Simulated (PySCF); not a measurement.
# CrCl6 (-2): ligand-field states

Wanted: ligand-field states for CrCl6 (-2).

Programs: PySCF 2.14.0, with routines of our own; each step states its level. All values are computed. Atoms count from 0.

## 1. The starting structure

7 atoms, charge -2, states of the metal's open shell are computed; geometry from: model geometry, bond lengths from ionic radii.

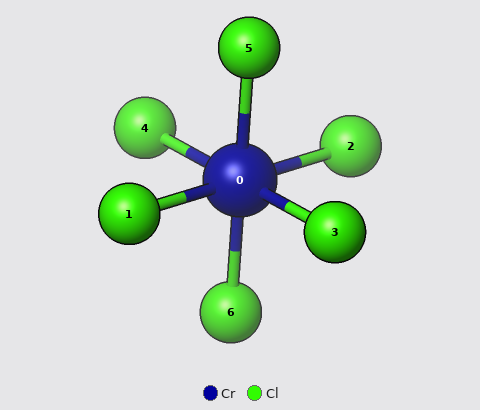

The starting geometry (chromium blue, chlorine green); sticks join atoms by distance alone.

## 2. Ligand-field states: state-averaged CASSCF in water

The job: settings as JSON, then the geometry in Å.

```
{"job": {"kind": "lf", "basis": {"metal": "x2c-TZVPall", "ligand": "x2c-SVPall"}, "nevpt": true, "solvent": "water"}, "charge": -2, "metal": "Cr", "open_shell": "d2"}
Cr     0.000000     0.000000     0.000000
Cl     0.000000     0.000000     2.260000
Cl     0.000000     0.000000    -2.260000
Cl     2.260000     0.000000     0.000000
Cl    -2.260000     0.000000     0.000000
Cl     0.000000     2.260000     0.000000
Cl    -0.000000    -2.260000     0.000000
```

Method: state-averaged CASSCF of the metal d shell, SC-NEVPT2 on the averaged canonical orbitals, state-interaction spin-orbit coupling.

On the command line:

```sh
$ OMP_NUM_THREADS=1 python lf_run.py task.json out
```

One launch serves the whole session: the jobs run in the order shown.

Log:

```text
basis functions 156, electrons 128, active (2e, 5o)
stage 1: DIIS on the effective Fock matrix, level shift 0.30
cycle   1  E = -3813.1109580137  dE = -3.813e+03  max|g| = 1.153e+00
cycle   2  E = -3812.1622973230  dE =  9.487e-01  max|g| = 1.608e+00
cycle   3  E = -3813.8342222956  dE = -1.672e+00  max|g| = 9.654e-01
cycle   4  E = -3811.9622437349  dE =  1.872e+00  max|g| = 1.701e+00
cycle   5  E = -3802.8521653391  dE =  9.110e+00  max|g| = 3.150e+00
cycle   6  E = -3800.5375507668  dE =  2.315e+00  max|g| = 4.043e+00
cycle   7  E = -3804.8720483558  dE = -4.334e+00  max|g| = 3.466e+00
cycle   8  E = -3808.9894413372  dE = -4.117e+00  max|g| = 3.211e+00
cycle   9  E = -3810.2868295650  dE = -1.297e+00  max|g| = 2.992e+00
cycle  10  E = -3810.9926982794  dE = -7.059e-01  max|g| = 2.772e+00
cycle  11  E = -3811.6140910659  dE = -6.214e-01  max|g| = 2.584e+00
cycle  12  E = -3812.0265383339  dE = -4.124e-01  max|g| = 2.426e+00
cycle  13  E = -3813.6001944849  dE = -1.574e+00  max|g| = 1.378e+00
cycle  14  E = -3814.3965363787  dE = -7.963e-01  max|g| = 1.328e-01
cycle  15  E = -3814.2958087731  dE =  1.007e-01  max|g| = 4.474e-01
stage 2: quasi-Newton rotations from the point of smallest gradient
cycle  17  E = -3814.4317994959  dE = -3.526e-02  max|g| = 8.344e-02
cycle  19  E = -3814.4386854320  dE = -6.886e-03  max|g| = 3.238e-02
cycle  20  E = -3814.4411579955  dE = -2.473e-03  max|g| = 1.075e-02
cycle  21  E = -3814.4414716390  dE = -3.136e-04  max|g| = 4.109e-03
cycle  22  E = -3814.4415361156  dE = -6.448e-05  max|g| = 1.895e-03
cycle  23  E = -3814.4415405629  dE = -4.447e-06  max|g| = 6.711e-04
cycle  24  E = -3814.4415410506  dE = -4.877e-07  max|g| = 7.865e-05
cycle  25  E = -3814.4415410667  dE = -1.610e-08  max|g| = 3.117e-05
cycle  26  E = -3814.4415410679  dE = -1.166e-09  max|g| = 4.549e-06
converged average energy = -3814.4415410679

 mult deg   label        CASSCF/cm-1   NEVPT2/cm-1
   3   3   3T1g                0.0           0.0
   1   3   1T2g            14110.6       12197.7
   1   2   1Eg             14563.1       12217.7
   3   3   3T2g            16965.2       23967.4
   1   1   1A1g            30932.2       27088.6
   3   3   3T1g            28404.8       31292.5
   1   3   1T2g            30397.4       34711.3
   1   3   1T1g            33546.4       37580.9
   3   1   3A2g            38066.0       47629.3
   1   2   1Eg             50375.7       56026.7
   1   1   1A1g            66570.2       64351.6

spin-orbit levels / cm-1
      0.00  x2  3T1g 1.00
      4.21  x3  3T1g 1.00
    347.01  x3  3T1g 1.00
    514.66  x1  3T1g 1.00
  12372.18  x3  1T2g 1.00
  12398.89  x2  1Eg 1.00
  24010.10  x1  3T2g 1.00
  24081.76  x3  3T2g 1.00
  24214.62  x3  3T2g 1.00
  24216.26  x2  3T2g 1.00
  27260.59  x1  1A1g 1.00
  31276.34  x1  3T1g 1.00
  31371.72  x3  3T1g 1.00
  31567.76  x3  3T1g 1.00
  31577.93  x2  3T1g 1.00
  34898.41  x3  1T2g 1.00
  37764.33  x3  1T1g 1.00
  47816.24  x3  3A2g 1.00
  56210.84  x2  1Eg 1.00
  64537.93  x1  1A1g 1.00
```

Wall time 17 s (1 thread of Arm Neoverse V1, shared host); peak memory 0.41 GiB.

Warnings kept with the result: strongly covalent, metal-shell active space is small for this complex.

From this job:

```
             quantity     value
spin-orbit constant ζ  223 cm⁻¹
```

Powder susceptibility:

```csv
T (K),χT (cm³ K/mol),μ(eff)
2,0.078,0.79
5,0.122,0.99
10,0.144,1.07
20,0.172,1.17
30,0.198,1.26
50,0.250,1.41
75,0.314,1.58
100,0.377,1.74
150,0.499,2.00
200,0.608,2.21
250,0.701,2.37
300,0.778,2.49
```

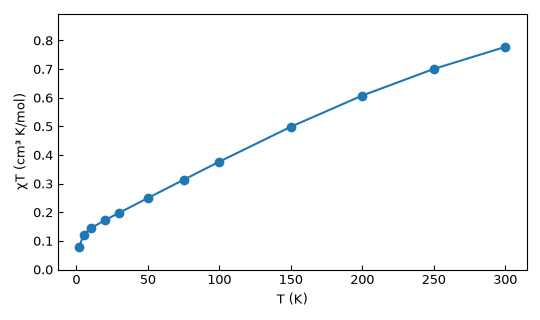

χT against temperature.

## 3. Ligand-field states: state-averaged CASSCF (axial bond length × 0.9) in water

The job: settings as JSON, then the geometry in Å.

```
{"job": {"kind": "lf", "basis": {"metal": "x2c-TZVPall", "ligand": "x2c-SVPall"}, "nevpt": true, "solvent": "water", "reuse": true}, "charge": -2, "metal": "Cr", "open_shell": "d2"}
Cr     0.000000     0.000000     0.000000
Cl     0.000000     0.000000     2.034000
Cl     0.000000     0.000000    -2.034000
Cl     2.260000     0.000000     0.000000
Cl    -2.260000     0.000000     0.000000
Cl     0.000000     2.260000     0.000000
Cl    -0.000000    -2.260000     0.000000
```

Level: state-averaged CASSCF of the metal d shell, SC-NEVPT2 on the averaged canonical orbitals, state-interaction spin-orbit coupling.

Log:

```text
basis functions 156, electrons 128, active (2e, 5o)
start from the orbitals of the previous structure
stage 1: DIIS on the effective Fock matrix, level shift 0.30
cycle   1  E = -3810.8617102000  dE = -3.811e+03  max|g| = 5.802e+00
cycle   2  E = -3813.5819636699  dE = -2.720e+00  max|g| = 1.264e+00
cycle   3  E = -3813.4805523798  dE =  1.014e-01  max|g| = 1.159e+00
cycle   4  E = -3814.2599368551  dE = -7.794e-01  max|g| = 3.084e-01
cycle   5  E = -3814.3270465776  dE = -6.711e-02  max|g| = 1.740e-01
cycle   6  E = -3814.1649428886  dE =  1.621e-01  max|g| = 4.729e-01
cycle   7  E = -3813.3636211642  dE =  8.013e-01  max|g| = 1.391e+00
cycle   8  E = -3812.0647025531  dE =  1.299e+00  max|g| = 2.410e+00
cycle   9  E = -3810.9771941762  dE =  1.088e+00  max|g| = 2.994e+00
cycle  10  E = -3810.5622036148  dE =  4.150e-01  max|g| = 3.147e+00
cycle  11  E = -3810.4637711567  dE =  9.843e-02  max|g| = 3.042e+00
cycle  12  E = -3810.4781920989  dE = -1.442e-02  max|g| = 2.729e+00
cycle  13  E = -3810.3429009554  dE =  1.353e-01  max|g| = 2.344e+00
cycle  14  E = -3810.3048967707  dE =  3.800e-02  max|g| = 2.222e+00
cycle  15  E = -3810.0989222048  dE =  2.060e-01  max|g| = 2.130e+00
stage 2: quasi-Newton rotations from the point of smallest gradient
cycle  17  E = -3814.3716121275  dE = -4.457e-02  max|g| = 6.511e-02
cycle  18  E = -3814.3718156042  dE = -2.035e-04  max|g| = 1.199e-01
cycle  19  E = -3814.3819062141  dE = -1.009e-02  max|g| = 1.625e-02
cycle  20  E = -3814.3824849520  dE = -5.787e-04  max|g| = 6.160e-03
cycle  21  E = -3814.3825646565  dE = -7.970e-05  max|g| = 1.808e-03
cycle  22  E = -3814.3825714824  dE = -6.826e-06  max|g| = 6.864e-04
cycle  23  E = -3814.3825726183  dE = -1.136e-06  max|g| = 2.724e-04
cycle  24  E = -3814.3825727182  dE = -9.987e-08  max|g| = 9.786e-05
cycle  25  E = -3814.3825727388  dE = -2.063e-08  max|g| = 2.805e-05
cycle  26  E = -3814.3825727401  dE = -1.326e-09  max|g| = 8.031e-06
converged average energy = -3814.3825727401

 mult deg   label        CASSCF/cm-1   NEVPT2/cm-1
   3   2   3Eg                 0.0           0.0
   3   1   3A2g             1773.9        3056.7
   1   1   1A1g            13481.3       10635.0
   1   2   1Eg             13519.6       11730.9
   1   1   1B2g            15498.5       14623.3
   1   1   1B1g            15767.4       14668.2
   3   2   3Eg             17436.3       24020.4
   1   1   1A1g            30531.1       27431.2
   3   1   3A2g            25469.4       27878.9
   3   1   3B2g            22983.5       29168.2
   1   1   1A2g            30556.0       34230.0
   1   2   1Eg             29942.7       34256.6
   3   2   3Eg             34993.0       37751.0
   1   1   1B2g            35616.2       39294.1
   1   2   1Eg             40863.9       44291.8
   3   1   3B1g            42751.2       52074.7
   1   1   1A1g            51597.7       56573.1
   1   1   1B1g            54847.9       60789.3
   1   1   1A1g            74611.9       73249.2

spin-orbit levels / cm-1
      0.00  x1  3Eg 1.00
      2.20  x1  3Eg 1.00
    186.04  x2  3Eg 1.00
    364.60  x1  3Eg 0.99
    385.74  x1  3Eg 1.00
   3258.33  x2  3A2g 1.00
   3260.42  x1  3A2g 0.99
  10837.32  x1  1A1g 1.00
  11924.48  x2  1Eg 1.00
  14817.36  x1  1B2g 1.00
  14866.51  x1  1B1g 1.00
  24127.95  x1  3Eg 1.00
  24130.92  x1  3Eg 1.00
  24219.15  x2  3Eg 1.00
  24307.72  x1  3Eg 1.00
  24308.43  x1  3Eg 1.00
  27608.49  x1  1A1g 0.96 3A2g 0.04
  28077.79  x2  3A2g 1.00
  28101.85  x1  3A2g 0.95 1A1g 0.04
  29365.31  x2  3B2g 1.00
  29365.70  x1  3B2g 1.00
  34431.52  x1  1A2g 1.00
  34456.50  x2  1Eg 1.00
  37814.19  x1  3Eg 1.00
  37815.94  x1  3Eg 1.00
  37950.22  x2  3Eg 1.00
  38064.05  x1  3Eg 0.98
  38088.05  x1  3Eg 1.00
  39512.06  x1  1B2g 0.98
  44493.17  x2  1Eg 1.00
```

Run time: 14 s. Hardware: 1 thread of Arm Neoverse V1, shared host; peak memory 0.44 GiB.

Warnings kept with the result: strongly covalent, metal-shell active space is small for this complex.

In short:

| quantity | value |
| --- | --- |
| spin-orbit constant ζ | 218 cm⁻¹ |

Powder susceptibility:

```csv
T (K),χT (cm³ K/mol),μ(eff)
2,0.057,0.68
20,0.133,1.03
100,0.410,1.81
300,0.813,2.55
```

## 4. Ligand-field states: state-averaged CASSCF (axial bond length × 0.95) in water

Settings changed since step 3:

```diff
@@ -2,4 +2,4 @@
 Cr     0.000000     0.000000     0.000000
-Cl     0.000000     0.000000     2.034000
-Cl     0.000000     0.000000    -2.034000
+Cl     0.000000     0.000000     2.147000
+Cl     0.000000     0.000000    -2.147000
 Cl     2.260000     0.000000     0.000000
```

With the program's defaults for keys left out, this is: state-averaged CASSCF of the metal d shell, SC-NEVPT2 on the averaged canonical orbitals, state-interaction spin-orbit coupling.

Log:

```text
basis functions 156, electrons 128, active (2e, 5o)
start from the orbitals of the previous structure
stage 1: DIIS on the effective Fock matrix, level shift 0.30
cycle   1  E = -3812.9793879889  dE = -3.813e+03  max|g| = 5.547e+00
cycle   2  E = -3814.3576983100  dE = -1.378e+00  max|g| = 3.578e-01
cycle   3  E = -3814.3845714279  dE = -2.687e-02  max|g| = 1.090e-01
cycle   4  E = -3814.1772260923  dE =  2.073e-01  max|g| = 5.422e-01
cycle   5  E = -3813.6248497390  dE =  5.524e-01  max|g| = 1.262e+00
cycle   6  E = -3812.7574580475  dE =  8.674e-01  max|g| = 1.951e+00
cycle   7  E = -3811.7704193409  dE =  9.870e-01  max|g| = 2.666e+00
cycle   8  E = -3810.7625056773  dE =  1.008e+00  max|g| = 2.854e+00
cycle   9  E = -3810.0420455370  dE =  7.205e-01  max|g| = 2.990e+00
cycle  10  E = -3809.6630706047  dE =  3.790e-01  max|g| = 3.075e+00
cycle  11  E = -3809.2906446468  dE =  3.724e-01  max|g| = 3.211e+00
cycle  12  E = -3809.1109073420  dE =  1.797e-01  max|g| = 3.268e+00
cycle  13  E = -3809.0471784838  dE =  6.373e-02  max|g| = 3.249e+00
cycle  14  E = -3809.1265378964  dE = -7.936e-02  max|g| = 3.041e+00
cycle  15  E = -3811.7910582114  dE = -2.665e+00  max|g| = 2.323e+00
stage 2: quasi-Newton rotations from the point of smallest gradient
cycle  17  E = -3814.4142318720  dE = -2.966e-02  max|g| = 5.277e-02
cycle  18  E = -3814.4188318779  dE = -4.600e-03  max|g| = 5.144e-02
cycle  19  E = -3814.4211047131  dE = -2.273e-03  max|g| = 1.708e-02
cycle  20  E = -3814.4215431269  dE = -4.384e-04  max|g| = 7.819e-03
cycle  21  E = -3814.4216007440  dE = -5.762e-05  max|g| = 2.212e-03
cycle  22  E = -3814.4216099173  dE = -9.173e-06  max|g| = 9.110e-04
cycle  23  E = -3814.4216110249  dE = -1.108e-06  max|g| = 2.661e-04
cycle  24  E = -3814.4216111813  dE = -1.564e-07  max|g| = 5.401e-05
cycle  25  E = -3814.4216111920  dE = -1.068e-08  max|g| = 2.688e-05
cycle  26  E = -3814.4216111933  dE = -1.291e-09  max|g| = 1.001e-05
cycle  27  E = -3814.4216111934  dE = -1.328e-10  max|g| = 3.004e-06
converged average energy = -3814.4216111934

 mult deg   label        CASSCF/cm-1   NEVPT2/cm-1
   3   2   3Eg                 0.0           0.0
   3   1   3A2g              692.6        1213.7
   1   1   1A1g            14108.1       11655.7
   1   2   1Eg             13872.2       12020.0
   1   1   1B2g            14696.0       13164.4
   1   1   1B1g            15045.3       13196.6
   3   2   3Eg             17366.8       24225.2
   3   1   3B2g            19933.3       26692.3
   1   1   1A1g            30890.8       27209.3
   3   1   3A2g            27115.4       29900.1
   3   2   3Eg             31301.1       34221.7
   1   2   1Eg             30408.1       34743.1
   1   1   1A2g            32247.8       36242.0
   1   1   1B2g            32990.0       37160.2
   1   2   1Eg             36800.0       40673.4
   3   1   3B1g            40442.7       50002.4
   1   1   1A1g            51899.0       57395.8
   1   1   1B1g            52674.2       58569.7
   1   1   1A1g            69633.1       68105.2

spin-orbit levels / cm-1
      0.00  x1  3Eg 1.00
      3.09  x1  3Eg 1.00
    162.92  x2  3Eg 0.98
    312.26  x1  3Eg 0.96 3A2g 0.04
    366.04  x1  3Eg 1.00
   1419.93  x2  3A2g 0.98
   1443.02  x1  3A2g 0.96 3Eg 0.04
  11846.74  x1  1A1g 1.00
  12203.95  x2  1Eg 1.00
  13348.78  x1  1B2g 1.00
  13386.25  x1  1B1g 1.00
  24329.54  x1  3Eg 1.00
  24334.54  x1  3Eg 1.00
  24413.86  x2  3Eg 1.00
  24495.38  x1  3Eg 1.00
  24496.21  x1  3Eg 1.00
  26881.79  x2  3B2g 1.00
  26882.85  x1  3B2g 1.00
  27392.06  x1  1A1g 1.00
  30086.55  x2  3A2g 1.00
  30092.74  x1  3A2g 1.00
  34288.58  x1  3Eg 1.00
  34295.15  x1  3Eg 1.00
  34395.95  x2  3Eg 0.97
  34523.34  x1  3Eg 1.00
  34536.10  x1  3Eg 1.00
  34951.37  x2  1Eg 0.97
  36434.98  x1  1A2g 1.00
  37358.06  x1  1B2g 1.00
  40865.64  x2  1Eg 1.00
```

Run time: 15 s. Hardware: 1 thread of Arm Neoverse V1, shared host; peak memory 0.44 GiB.

Warnings kept with the result: strongly covalent, metal-shell active space is small for this complex.

Key values:

```
             quantity     value
spin-orbit constant ζ  221 cm⁻¹
```

Powder susceptibility:

```
T (K)  χT (cm³ K/mol)  μ(eff)
    2           0.058    0.68
   20           0.146    1.08
  100           0.432    1.86
  300           0.815    2.55
```

## 5. Ligand-field states: state-averaged CASSCF (axial bond length × 1.05) in water

Settings changed since step 4:

```diff
@@ -2,4 +2,4 @@
 Cr     0.000000     0.000000     0.000000
-Cl     0.000000     0.000000     2.147000
-Cl     0.000000     0.000000    -2.147000
+Cl     0.000000     0.000000     2.373000
+Cl     0.000000     0.000000    -2.373000
 Cl     2.260000     0.000000     0.000000
```

Level: state-averaged CASSCF of the metal d shell, SC-NEVPT2 on the averaged canonical orbitals, state-interaction spin-orbit coupling.

Log:

```text
basis functions 156, electrons 128, active (2e, 5o)
start from the orbitals of the previous structure
stage 1: DIIS on the effective Fock matrix, level shift 0.30
cycle   1  E = -3812.2707734339  dE = -3.812e+03  max|g| = 6.656e+00
cycle   2  E = -3814.2869584589  dE = -2.016e+00  max|g| = 3.508e-01
cycle   3  E = -3814.3179393843  dE = -3.098e-02  max|g| = 3.827e-01
cycle   4  E = -3812.2024810098  dE =  2.115e+00  max|g| = 2.020e+00
cycle   5  E = -3808.7278532611  dE =  3.475e+00  max|g| = 3.656e+00
cycle   6  E = -3805.1055394144  dE =  3.622e+00  max|g| = 4.277e+00
cycle   7  E = -3802.9908687405  dE =  2.115e+00  max|g| = 3.881e+00
cycle   8  E = -3801.6525980970  dE =  1.338e+00  max|g| = 3.884e+00
cycle   9  E = -3800.9410848549  dE =  7.115e-01  max|g| = 4.004e+00
cycle  10  E = -3800.8709329561  dE =  7.015e-02  max|g| = 4.030e+00
cycle  11  E = -3800.8854081308  dE = -1.448e-02  max|g| = 4.048e+00
cycle  12  E = -3800.9179711251  dE = -3.256e-02  max|g| = 4.053e+00
cycle  13  E = -3800.9791947576  dE = -6.122e-02  max|g| = 4.055e+00
cycle  14  E = -3807.4474609446  dE = -6.468e+00  max|g| = 3.365e+00
cycle  15  E = -3813.0793812281  dE = -5.632e+00  max|g| = 7.974e-01
stage 2: quasi-Newton rotations from the point of smallest gradient
cycle  17  E = -3814.3786699360  dE = -9.171e-02  max|g| = 3.237e-01
cycle  18  E = -3814.4324028634  dE = -5.373e-02  max|g| = 1.279e-01
cycle  19  E = -3814.4477796015  dE = -1.538e-02  max|g| = 1.745e-02
cycle  20  E = -3814.4484801582  dE = -7.006e-04  max|g| = 8.611e-03
cycle  21  E = -3814.4487098377  dE = -2.297e-04  max|g| = 3.774e-03
cycle  22  E = -3814.4487373289  dE = -2.749e-05  max|g| = 1.461e-03
cycle  23  E = -3814.4487420936  dE = -4.765e-06  max|g| = 4.240e-04
cycle  24  E = -3814.4487425742  dE = -4.806e-07  max|g| = 1.686e-04
cycle  25  E = -3814.4487426437  dE = -6.955e-08  max|g| = 5.611e-05
cycle  26  E = -3814.4487426522  dE = -8.426e-09  max|g| = 2.531e-05
cycle  27  E = -3814.4487426534  dE = -1.267e-09  max|g| = 9.347e-06
converged average energy = -3814.4487426534

 mult deg   label        CASSCF/cm-1   NEVPT2/cm-1
   3   1   3A2g                0.0           0.0
   3   2   3Eg               460.0         805.7
   1   1   1B2g            14084.3       12351.0
   1   1   1B1g            14659.9       12361.9
   1   2   1Eg             14739.0       13107.8
   1   1   1A1g            15374.0       13328.0
   3   1   3B2g            14679.2       21974.7
   3   2   3Eg             16630.3       23812.0
   1   1   1A1g            31042.3       27883.0
   3   2   3Eg             26869.5       30088.4
   1   1   1B2g            28469.6       32984.2
   3   1   3A2g            29935.4       32994.0
   1   2   1Eg             29266.7       33750.9
   1   2   1Eg             32764.5       37162.3
   1   1   1A2g            35070.3       39247.4
   3   1   3B1g            36250.0       45976.0
   1   1   1A1g            47937.3       53277.5
   1   1   1B1g            48609.2       54218.8
   1   1   1A1g            65889.6       63229.8

spin-orbit levels / cm-1
      0.00  x1  3A2g 0.94 3Eg 0.06
     27.94  x2  3A2g 0.96 3Eg 0.04
    705.07  x1  3Eg 1.00
    710.69  x1  3Eg 1.00
    909.58  x2  3Eg 0.96 3A2g 0.04
   1032.87  x1  3Eg 1.00
   1091.50  x1  3Eg 0.94 3A2g 0.06
  12414.17  x1  1B2g 1.00
  12433.96  x1  1B1g 1.00
  13171.56  x2  1Eg 1.00
  13399.10  x1  1A1g 1.00
  22040.43  x1  3B2g 1.00
  22045.30  x2  3B2g 1.00
  23839.01  x1  3Eg 1.00
  23841.13  x1  3Eg 1.00
  23885.67  x2  3Eg 1.00
  23928.12  x1  3Eg 1.00
  23929.74  x1  3Eg 1.00
  27941.74  x1  1A1g 0.99
  30087.82  x1  3Eg 1.00
  30088.24  x1  3Eg 0.99
  30152.88  x2  3Eg 1.00
  30224.92  x1  3Eg 1.00
  30235.08  x1  3Eg 1.00
  33060.04  x2  3A2g 0.99
  33062.55  x1  1B2g 1.00
  33076.94  x1  3A2g 1.00
  33832.26  x2  1Eg 0.99
  37236.63  x2  1Eg 1.00
  39321.16  x1  1A2g 1.00
```

Run time: 15 s. Hardware: 1 thread of Arm Neoverse V1, shared host; peak memory 0.44 GiB.

Warnings kept with the result: strongly covalent, metal-shell active space is small for this complex.

In short:

| quantity | value |
| --- | --- |
| spin-orbit constant ζ | 224 cm⁻¹ |

Powder susceptibility:

```
T (K)  χT (cm³ K/mol)  μ(eff)
    2           0.057    0.68
   20           0.485    1.97
  100           0.709    2.38
  300           0.853    2.61
```

[end of part 1 of 2]
